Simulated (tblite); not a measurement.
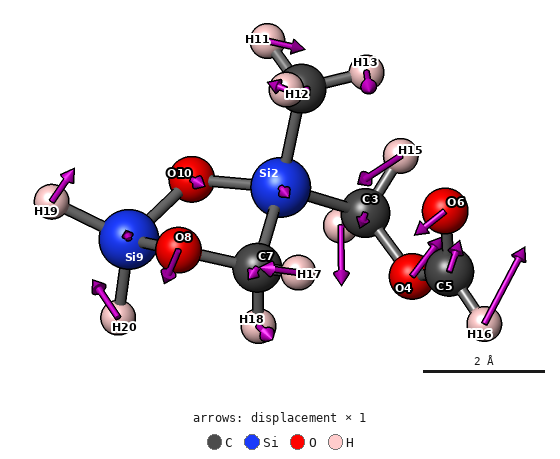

This is a relaxation of C$_{4}$H$_{10}$O$_{4}$Si$_{2}$. The starting structure is drawn; purple arrows show the displacements, at their true length. The two geometries are superimposed by the best rigid fit.

Style: ball-and-stick. Shown face on.

Theory: GFN2-xTB geometry optimisation, gas phase (tblite 0.8.0). 

> Which element moves most?

Hydrogen: up to 1.51 Å, against 0.88 Å for oxygen.

> Describe the change and its energy.

The atom that moves furthest after the best rigid fit is an H atom (1.51 Å). Largest moves by element: H 1.51 Å, O 0.88 Å, C 0.61 Å, Si 0.30 Å. Among the contacts that change: O–Si 3.062 → 2.409 Å, O–Si 1.738 → 1.634 Å, O–Si 1.710 → 1.625 Å, C–Si 1.842 → 1.924 Å. Bond angles that change, for instance: Si–O–Si 101.1° → 116.2°, C–O–Si 104.2° → 117.8°, C–Si–O 111.0° → 98.7°. Among other motions, torsion angles change about C–O by about 75°, C–Si by about 55°, C–O by about 50°. The energy falls by 1.638 eV in 140 geometry steps.

The GFN2-xTB geometry optimisation behind this (20 atoms in its input) took 5 s of wall time on one thread of Intel Xeon at 2.5 GHz, with a peak memory of 0.18 GiB. The host was shared with other jobs, which can slow a run.
